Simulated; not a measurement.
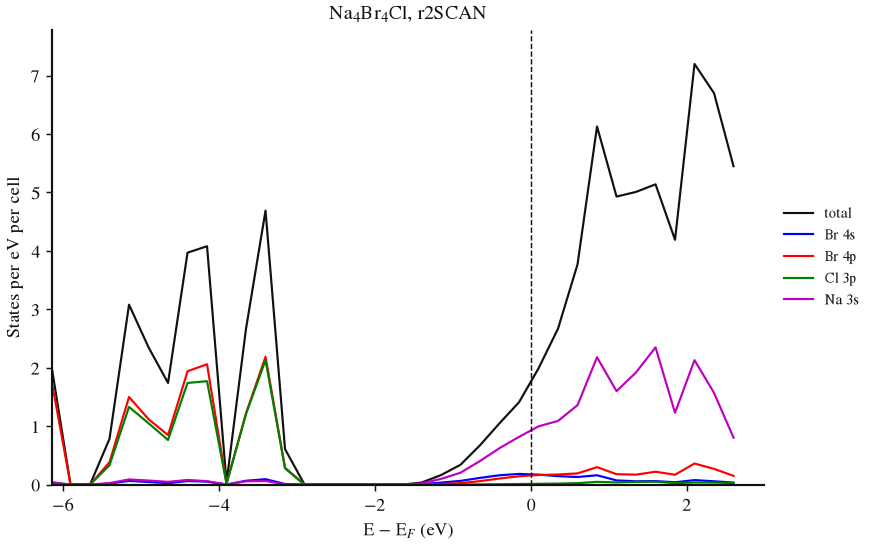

Density of states. Energies are counted from the Fermi level. The partial curves are projected on Löwdin-orthogonalised atomic shells; they sum to less than the total at higher energies, where shells without a projector contribute.

System: Na4Br4Cl (defect cell), 9 atoms in the cell, cell charge −2 e.

```
Na Br Cl
1.0
    -2.92741    3.00701    6.05544
     2.98374   -2.94414    6.05217
     2.95296    2.97296    0.02980
Na Br Cl
4 4 1
Cartesian
  0.0542 5.8154 6.0171
  0.0486 2.9763 9.1277
  0.0384 2.9935 3.0667
  0.0065 0.0681 6.0903
  0.0788 0.0472 2.9560
  2.9288 -0.0826 6.1223
  0.0948 2.8722 6.2204
  3.0430 2.9485 9.1087
  1.7706 1.4713 1.4123
```

Level of theory: DFT with r2SCAN, PAW plane waves, no spin polarisation, 3×3×4 k mesh.

Metal or insulator, and how many states lie at the Fermi level?

Answer. It is a metal. The density of states at the Fermi level is about 1.7 per eV and cell (mean within 0.25 eV), or 0.19 per atom.

What carries the states at the Fermi level?

Answer. By projected weight, the states within 0.3 eV of the Fermi level are Na 3s (70 %), Br 4s (15 %) and Br 4p (10 %); the projections cover about 75 % of the total there.

The electron count is odd and the run has no spin polarisation, so a magnetic state may lie lower. The atoms aren't at rest in this cell (largest force 6.4 eV/Å), so the relaxed material can differ. The cell carries a charge of -2 e on a uniform background.

Cost: the run behind this (9 atoms in its input) took 56 s of wall time on 2 threads (processor not recorded). The program was a development build.
